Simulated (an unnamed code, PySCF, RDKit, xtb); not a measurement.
# Solving SiNH4ClO2, step by step

Task: start from the formula SiNH4ClO2, draw up candidate structures, narrow them down in stages, and characterise the one that lies lowest at 298.15 K.

Plan: many cheap relaxations first (GFN2-xTB), then density-functional screening, relaxation at PBE0-D3(BJ)/def2-SVP, vibrations and a final energy. The numbers are computed, not measured.

9 further runs of the same task are left out: 9 set aside as unsound or not needed.

### 1 Drawing up candidates

A program enumerates the bonding patterns with one Lewis structure each (two rings at most, one unusual centre or charged pair), with their diastereomers. O–O, O–halogen and N–halogen bonds and N–N–N chains are not drawn. That gives 16 candidates.

c052 N[Si](O)(O)Cl; c136 [O-][N@H+](O)[SiH2]Cl; c180 NO[Si-]([OH2+])Cl; c217 [O-][NH2+]O[SiH2]Cl; c244 ON[OH+][SiH-]Cl; c252 N[OH+][Si-](O)Cl; c320 NO[Si@H](O)Cl; c336 [NH3+][Si@-](=O)(O)Cl; c369 ON(O)[SiH2]Cl; c435 ON[Si-]([OH2+])Cl; c469 O[NH2+][Si-](O)Cl; c616 ON[Si@H](O)Cl; c687 ONO[SiH2]Cl; c696 O=[Si@H-](Cl)[NH2+]O; c698 [O-][NH2+][Si@H](O)Cl; c743 O[NH+](O)[SiH-]Cl.

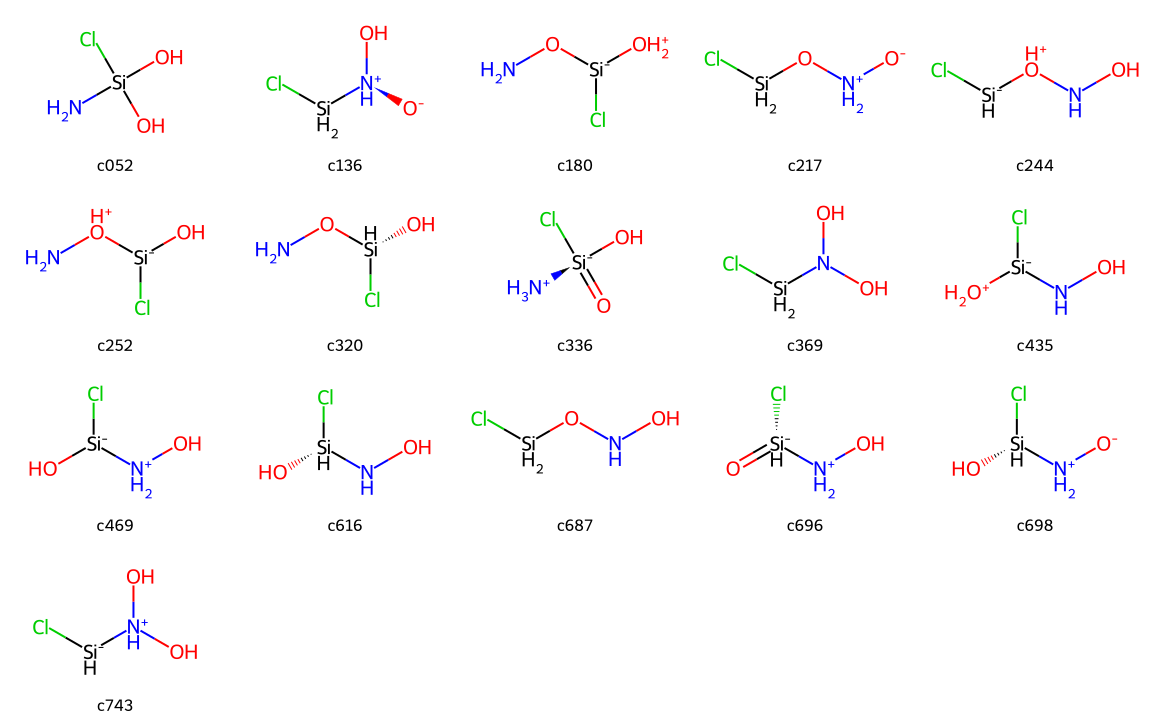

Structural formulas of the candidates.

Candidates are built by distance geometry, with a force field where one applies, in up to four conformers (letters a to d). 5 starts with atoms placed at random are added, to find patterns that the rules miss.

### 2 Cheap relaxation of all starts

All 48 starts are relaxed the same way. One of them, c320b (enumerated, embedded by distance geometry and MMFF94), in full:

The input, start.xyz:

```xyz
9
c320b
Cl     0.049845     1.152553    -0.761264
N      3.468567     1.716260     0.082414
O      2.354219     2.129732     0.900998
O     -0.082574     3.383736     1.145577
Si     1.010798     2.727079     0.074768
H      4.211417     2.218769     0.543752
H      3.594549     0.752394     0.280143
H      1.413281     3.716629    -0.955502
H     -0.635971     2.686246     1.583337
```

Launch:

```
xtb start.xyz --gfn 2 --opt
```

Log, cut to the lines that bear on the results:

```text
* xtb version 6.7.1
[...]
          :  # basis functions                  36          :
[...]
          :  # electrons                        32          :
[...]
          :  Hamiltonian                  GFN2-xTB          :
[...]
          :  net charge                          0          :
          :  unpaired electrons                  0          :
[...]
   *** convergence criteria satisfied after 15 iterations ***
[...]
   *** GEOMETRY OPTIMIZATION CONVERGED AFTER 37 ITERATIONS ***
[...]
   *** convergence criteria satisfied after 3 iterations ***
[...]
         ::                     SUMMARY                     ::
         :::::::::::::::::::::::::::::::::::::::::::::::::::::
         :: total energy             -19.449802115779 Eh    ::
         :: gradient norm              0.000796811843 Eh/a0 ::
         :: HOMO-LUMO gap              6.181302645973 eV    ::
         ::.................................................::
         :: SCC energy               -19.550073175402 Eh    ::
         :: -> isotropic ES            0.065811351270 Eh    ::
         :: -> anisotropic ES         -0.005414543303 Eh    ::
         :: -> anisotropic XC          0.006964914942 Eh    ::
         :: -> dispersion             -0.005554592476 Eh    ::
         :: repulsion energy           0.100271059624 Eh    ::
         :: add. restraining           0.000000000000 Eh    ::
         :: total charge               0.000000000000 e     ::
         :::::::::::::::::::::::::::::::::::::::::::::::::::::
[...]
        16        2.0000           -0.3955933             -10.7646 (HOMO)
        17                         -0.1684346              -4.5833 (LUMO)
[...]
          | TOTAL ENERGY              -19.449802115779 Eh   |
          | GRADIENT NORM               0.000796811843 Eh/α |
          | HOMO-LUMO GAP               6.181302645973 eV   |
           -------------------------------------------------
[...]
```

### 3 Distinct minima at GFN2-xTB

48 of the 48 relaxations converged; 5 ended on a minimum already found. 43 distinct structures remain, the lowest 22 here:

| label | start | SMILES after | spin | energy (kcal/mol) | note |
| --- | --- | --- | --- | --- | --- |
| c052a | drawn | N[Si](O)(O)Cl | singlet | 0.0 |  |
| c336a | drawn | [NH3][Si]([O])([OH])[Cl] ‡ | singlet | 11.2 |  |
| c320b | drawn | NO[Si@H](O)Cl | singlet | 47.6 |  |
| c698b | drawn | NO[Si@H](O)Cl | singlet | 48.8 | bonds changed |
| c320a | drawn | NO[Si@H](O)Cl | singlet | 48.9 |  |
| c616c | drawn | ON[Si@H](O)Cl | singlet | 59.6 |  |
| c616b | drawn | ON[Si@H](O)Cl | singlet | 59.7 |  |
| c616a | drawn | ON[Si@H](O)Cl | singlet | 60.5 |  |
| c616d | drawn | ON[Si@H](O)Cl | singlet | 61.8 |  |
| c698a | drawn | [O][SiH]([Cl])[NH2][OH] ‡ | singlet | 66.6 | bonds changed |
| c696b | drawn | [O][SiH]([Cl])[NH2][OH] ‡ | singlet | 68.6 |  |
| c696a | drawn | [O][SiH]([Cl])[NH2][OH] ‡ | singlet | 75.6 |  |
| c133 | random | NO.O=[SiH]Cl | singlet | 79.2 | fell apart |
| c032 | random | Cl.O[Si@H]1NO1 | singlet | 88.4 | fell apart |
| c687c | drawn | ONO[SiH2]Cl | singlet | 95.3 |  |
| c687d | drawn | ONO[SiH2]Cl | singlet | 95.7 |  |
| c687a | drawn | ONO[SiH2]Cl | singlet | 95.9 |  |
| c948 | random | Cl[Si@@H]1NO1.O | singlet | 97.0 | fell apart |
| c687b | drawn | ONO[SiH2]Cl | singlet | 97.1 |  |
| c136c | drawn | ONO[SiH2]Cl | singlet | 98.5 | bonds changed |
| c136b | drawn | ONO[SiH2]Cl | singlet | 99.5 | bonds changed |
| c469b | drawn | [NH2][OH].[OH][Si][Cl] ‡ | singlet | 103.9 | fell apart |

‡ marks the bonded skeleton alone, with all bonds drawn single: no Lewis structure was assigned that passes a check against the bond lengths.

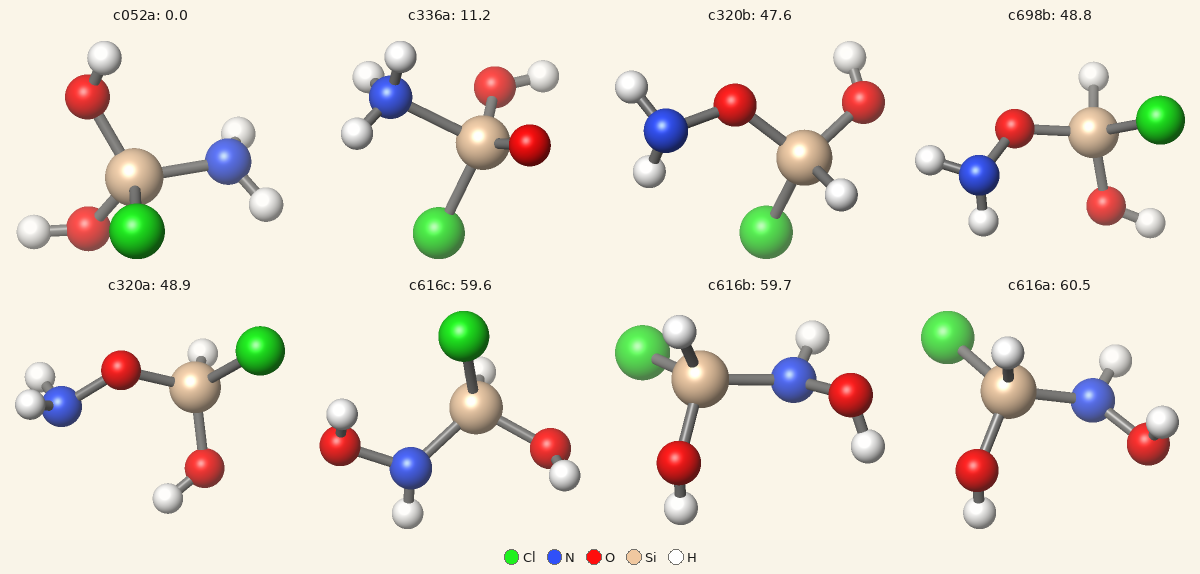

The 8 lowest minima that did not fall apart, with their GFN2-xTB energies in kcal/mol.

### 4 Screening with a density functional

A choice of the minima (the low ones first, few conformers of a pattern, up to a cap) and the lowest that fell apart get a single point at r2SCAN-D4/def2-SVP on the tight-binding geometry, and one at HF/STO-3G for comparison. The lowest singlets are also tried as triplets at the same geometry (label ending in t). The first, c052a:

The input, input.yaml:

```yaml
crystal:
  periodic: [false, false, false]
  atoms:
    - symbol: Cl
      position_ang: [2.749901, -0.186934, 0.897428]
    - symbol: "N"
      position_ang: [0.046709, 0.824715, 0.105206]
    - symbol: O
      position_ang: [2.065376, 0.949919, -1.795801]
    - symbol: O
      position_ang: [1.018043, -1.362949, -1.255470]
    - symbol: Si
      position_ang: [1.415963, 0.069863, -0.600875]
    - symbol: H
      position_ang: [0.193865, 1.595041, 0.735701]
    - symbol: H
      position_ang: [-0.739994, 1.017887, -0.492354]
    - symbol: H
      position_ang: [2.693971, 0.564723, -2.401642]
    - symbol: H
      position_ang: [0.622919, -2.043090, -0.717351]
basis:
  gaussian:
    orbitals: def2-SVP
hamiltonian:
  xc: {name: r2SCAN}
  dispersion: d4
scf:
  lower_state_search: off
```

Launch:

```
dft run input.yaml --threads 2 --pin off --max-ram 4350MiB --events-out events.jsonl --progress --plain --runs-dir runs
```

Log, cut to the lines that bear on the results:

```text
Warning: RAYON_NUM_THREADS=2 ignored (pool sized by the plan → 2); use --threads N
Functional definition: r2SCAN
  name "r2SCAN"
[...]
1081 factors; their error is unknown
[...]
mean field -26039.36204471 eV, -956.9289050297 hartree, gradient 5.5e-6 eV, S^2 0.000000; 0 other end points of the search recorded, 0 dependent functions left out
reference -26039.36205300 eV, -956.9289053343 hartree; 29, 29 occupied and 69, 69 virtual orbitals, 1081 factors
Total energy: -26039.41474432 eV, -956.9308417046 hartree
Checks for a lower state left out: stability, starts, cluster_reference, orbital_swaps, neighbouring_geometries, increment
```

Wall time 1.8 s (2 threads of Arm Neoverse V1, shared host).

Relative energies in kcal/mol, each column from its lowest structure that stays in one piece:

| label | SMILES | spin | GFN2-xTB | HF/STO-3G | r2SCAN-D4/def2-SVP |
| --- | --- | --- | --- | --- | --- |
| c052a | N[Si](O)(O)Cl | singlet | 0.0 | 0.0 | 0.0 |
| c336a | [NH3][Si]([O])([OH])[Cl] ‡ | singlet | 11.2 | 68.2 | 26.0 |
| c320b | NO[Si@H](O)Cl | singlet | 47.6 | 44.1 | 74.1 |
| c698b | NO[Si@H](O)Cl | singlet | 48.8 | 46.1 | 74.8 |
| c133 | NO.O=[SiH]Cl | singlet | 79.2 | 133.1 | 137.7 |
| c052at | N[Si](O)(O)Cl | triplet | – | – | 161.5 |
| c336at | [NH3][Si]([O])([OH])[Cl] ‡ | triplet | – | – | 166.2 |
| c320bt | NO[Si@H](O)Cl | triplet | – | – | 202.3 |

‡ marks the bonded skeleton alone, with all bonds drawn single: no Lewis structure was assigned that passes a check against the bond lengths.

### 5 Relaxing the best candidates

3 candidates are relaxed at PBE0-D3(BJ)/def2-SVP (chosen among the lowest in one piece). The first, c052a:

The input, input.yaml:

```yaml
crystal:
  periodic: [false, false, false]
  atoms:
    - {symbol: Cl, position_ang: [2.749901, -0.186934, 0.897428]}
    - {symbol: "N", position_ang: [0.046709, 0.824715, 0.105206]}
    - {symbol: O, position_ang: [2.065376, 0.949919, -1.795801]}
    - {symbol: O, position_ang: [1.018043, -1.362949, -1.255470]}
    - {symbol: Si, position_ang: [1.415963, 0.069863, -0.600875]}
    - {symbol: H, position_ang: [0.193865, 1.595041, 0.735701]}
    - {symbol: H, position_ang: [-0.739994, 1.017887, -0.492354]}
    - {symbol: H, position_ang: [2.693971, 0.564723, -2.401642]}
    - {symbol: H, position_ang: [0.622919, -2.043090, -0.717351]}
basis:
  gaussian:
    orbitals: def2-SVP
hamiltonian:
  xc: {name: PBE0}
  dispersion: d3bj
scf:
  lower_state_search: off
relax:
  f_tol: 0.003
```

Launch:

```
dft run input.yaml --threads 2 --pin off --max-ram 4350MiB --events-out events.jsonl --progress --plain --runs-dir runs
```

Log:

```text
Warning: RAYON_NUM_THREADS=2 ignored (pool sized by the plan → 2); use --threads N
The last accepted step is kept in runs//last_step.txt (removed where the run ends without a failure and the disk answers)
Functional definition: PBE0
  name "PBE0"
  parameter a = 0.25
  parameter kappa = 0.804
  parameter beta = 0.06672455060314922
  exchange = (1 - a)*pbe_x(kappa = kappa, mu = beta*pi^2/3) + a*exact_x
  correlation = pbe_c(beta = beta)
these checks for a lower state are left out or cut short: stability, starts, cluster_reference, orbital_swaps, neighbouring_geometries, increment
996 factors; integrals over basis functions are off by at most 2.4e-4 eV
mean field evaluation 1: about -26019.7940 eV, gradient 7.7e1 eV
mean field evaluation 2: about -26011.1107 eV, gradient 1.0e2 eV
mean field evaluation 4: about -26030.1369 eV, gradient 2.7e0 eV
mean field evaluation 8: about -26030.1629 eV, gradient 2.3e-2 eV
mean field evaluation 16: about -26030.1629 eV, gradient 3.1e-6 eV
mean field -26030.16286704 eV, -956.5908414858 hartree, gradient 3.1e-6 eV, S^2 0.000000; 0 other end points of the search recorded, 0 dependent functions left out
the calculation of the forces begins
reference -26030.16288956 eV, -956.5908423133 hartree; 29, 29 occupied and 69, 69 virtual orbitals, 996 factors
relax step   1: F+E_penalty+E_count = -26030.34380249 eV  Δ(F+E_penalty+E_count) = +0.000e0 eV  max|allowed force component| = 1.020e0 eV/Å  Δτ_max = 0.0000 Å  (14 SCF iters, accepted)
these checks for a lower state are left out or cut short: stability, starts, cluster_reference, orbital_swaps, neighbouring_geometries, increment
996 factors; integrals over basis functions are off by at most 2.6e-4 eV
mean field -26030.20851327 eV, -956.5925189537 hartree, gradient 5.6e-7 eV, S^2 0.000000; 0 other end points of the search recorded, 0 dependent functions left out
the calculation of the forces begins
reference -26030.20853588 eV, -956.5925197844 hartree; 29, 29 occupied and 69, 69 virtual orbitals, 996 factors
relax step   2: F+E_penalty+E_count = -26030.38821755 eV  Δ(F+E_penalty+E_count) = -4.442e-2 eV  max|allowed force component| = 5.582e-1 eV/Å  Δτ_max = 0.0415 Å  (20 SCF iters, accepted)
these checks for a lower state are left out or cut short: stability, starts, cluster_reference, orbital_swaps, neighbouring_geometries, increment
996 factors; integrals over basis functions are off by at most 2.6e-4 eV
mean field -26030.21871219 eV, -956.5928937571 hartree, gradient 6.0e-7 eV, S^2 0.000000; 0 other end points of the search recorded, 0 dependent functions left out
the calculation of the forces begins
reference -26030.21873472 eV, -956.5928945849 hartree; 29, 29 occupied and 69, 69 virtual orbitals, 996 factors
relax step   3: F+E_penalty+E_count = -26030.39835408 eV  Δ(F+E_penalty+E_count) = -1.014e-2 eV  max|allowed force component| = 2.595e-1 eV/Å  Δτ_max = 0.0270 Å  (20 SCF iters, accepted)
[... from here on, the SCF cycles and remarks between the steps are left out ...]
relax step   4: F+E_penalty+E_count = -26030.40512865 eV  Δ(F+E_penalty+E_count) = -6.775e-3 eV  max|allowed force component| = 1.002e-1 eV/Å  Δτ_max = 0.0514 Å  (19 SCF iters, accepted)
relax step   5: F+E_penalty+E_count = -26030.40880780 eV  Δ(F+E_penalty+E_count) = -3.679e-3 eV  max|allowed force component| = 1.835e-1 eV/Å  Δτ_max = 0.0844 Å  (18 SCF iters, accepted)
relax step   6: F+E_penalty+E_count = -26030.40820469 eV  Δ(F+E_penalty+E_count) = +6.031e-4 eV  max|allowed force component| = 2.366e-1 eV/Å  Δτ_max = 0.0718 Å  (18 SCF iters, rejected (line search))
relax step   7: F+E_penalty+E_count = -26030.41070490 eV  Δ(F+E_penalty+E_count) = -1.897e-3 eV  max|allowed force component| = 2.475e-2 eV/Å  Δτ_max = 0.0342 Å  (19 SCF iters, accepted)
relax step   8: F+E_penalty+E_count = -26030.41160523 eV  Δ(F+E_penalty+E_count) = -9.003e-4 eV  max|allowed force component| = 2.258e-2 eV/Å  Δτ_max = 0.0451 Å  (19 SCF iters, accepted)
relax step   9: F+E_penalty+E_count = -26030.41183389 eV  Δ(F+E_penalty+E_count) = -2.287e-4 eV  max|allowed force component| = 4.018e-2 eV/Å  Δτ_max = 0.0401 Å  (19 SCF iters, accepted)
relax step  10: F+E_penalty+E_count = -26030.41199986 eV  Δ(F+E_penalty+E_count) = -1.660e-4 eV  max|allowed force component| = 7.289e-3 eV/Å  Δτ_max = 0.0075 Å  (13 SCF iters, accepted)
these checks for a lower state are left out or cut short: stability, starts, cluster_reference, orbital_swaps, neighbouring_geometries, increment
996 factors; integrals over basis functions are off by at most 2.8e-4 eV
mean field -26030.23194226 eV, -956.5933799531 hartree, gradient 1.6e-6 eV, S^2 0.000000; 0 other end points of the search recorded, 0 dependent functions left out
the calculation of the forces begins
reference -26030.23196458 eV, -956.5933807734 hartree; 29, 29 occupied and 69, 69 virtual orbitals, 996 factors
relax step  11: F+E_penalty+E_count = -26030.41200570 eV  Δ(F+E_penalty+E_count) = -5.840e-6 eV  max|allowed force component| = 1.069e-3 eV/Å  Δτ_max = 0.0023 Å  (12 SCF iters, accepted)
Total energy: -26030.41202802 eV, -956.5999979828 hartree
Atom 0 at     2.727357    -0.124694     0.948298 Å, force    -0.000192     0.000059    -0.000145 eV/Å
Atom 1 at     0.035392     0.851763     0.053652 Å, force     0.000970    -0.001069    -0.000078 eV/Å
Atom 2 at     2.065005     0.960641    -1.846638 Å, force    -0.000482    -0.000477     0.000173 eV/Å
Atom 3 at     1.076078    -1.392896    -1.277888 Å, force     0.000221     0.000494     0.000132 eV/Å
Atom 4 at     1.395977     0.088059    -0.623139 Å, force    -0.000432    -0.000271     0.000692 eV/Å
Atom 5 at     0.143619     1.398201     0.899258 Å, force    -0.000511     0.000252     0.000308 eV/Å
Atom 6 at    -0.693239     1.220279    -0.547048 Å, force    -0.000502     0.000785    -0.000018 eV/Å
Atom 7 at     2.634996     0.468100    -2.445488 Å, force     0.000746    -0.000126    -0.000914 eV/Å
Atom 8 at     0.681566    -2.040278    -0.686164 Å, force     0.000183     0.000354    -0.000149 eV/Å
Dipole moment:    -0.329749    -0.046922    -0.040236 e Å
Checks for a lower state left out: stability, starts, cluster_reference, orbital_swaps, neighbouring_geometries, increment
```

Run time: 20 s. Hardware: 2 threads of Arm Neoverse V1, shared host.

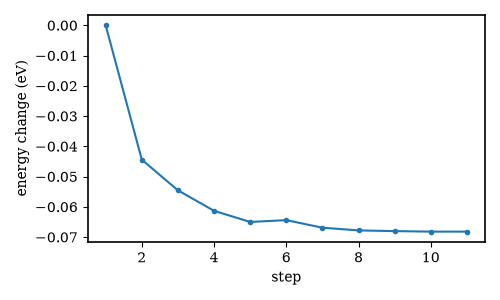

Energy along the run, all evaluated steps.

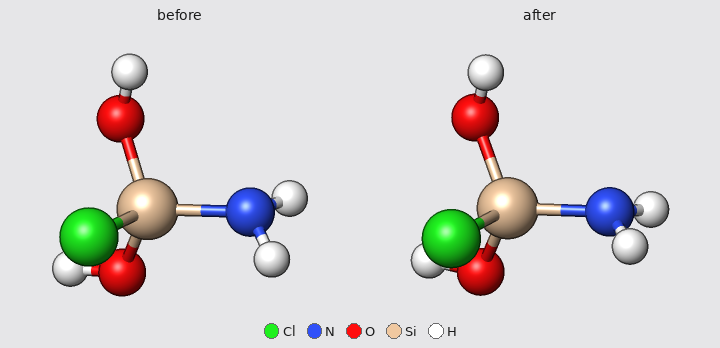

Before and after, at one scale.

After the run. Bond lengths: Cl1–Si5 2.071 Å, N2–Si5 1.701 Å, O3–Si5 1.645 Å, O4–Si5 1.651 Å, N2–H6 1.013 Å, N2–H7 1.014 Å, O3–H8 0.962 Å, O4–H9 0.962 Å. Some angles: Cl1–Si5–N2 105.0°, Cl1–Si5–O3 110.9°, Cl1–Si5–O4 109.5°, N2–Si5–O3 112.5°, N2–Si5–O4 113.9°, O3–Si5–O4 105.1°, Si5–N2–H6 119.3°, Si5–N2–H7 120.2°, Si5–O3–H8 115.6°, Si5–O4–H9 116.1°.

### 6 The relaxed candidates

| label | spin | r2SCAN-D4/def2-SVP (kcal/mol) | PBE0-D3(BJ)/def2-SVP, relaxed (kcal/mol) | time |
| --- | --- | --- | --- | --- |
| c052a | singlet | 0.0 | 0.0 | 20 s |
| c336a | singlet | 26.0 | 26.9 | 39 s |
| c320b | singlet | 74.1 | 68.9 | 32 s |

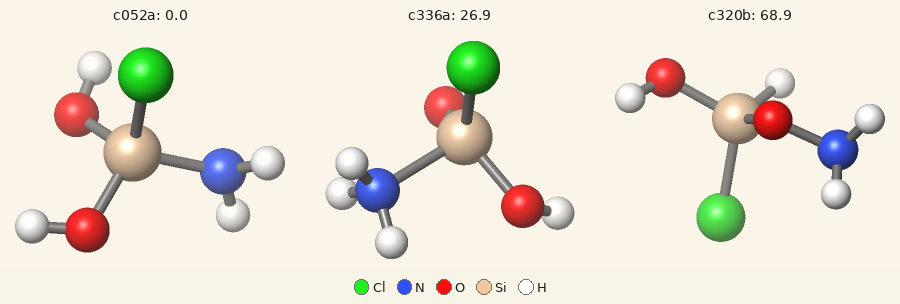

The relaxed structures, with energies at PBE0-D3(BJ)/def2-SVP in kcal/mol.

(Continued in part 2 of 3.)
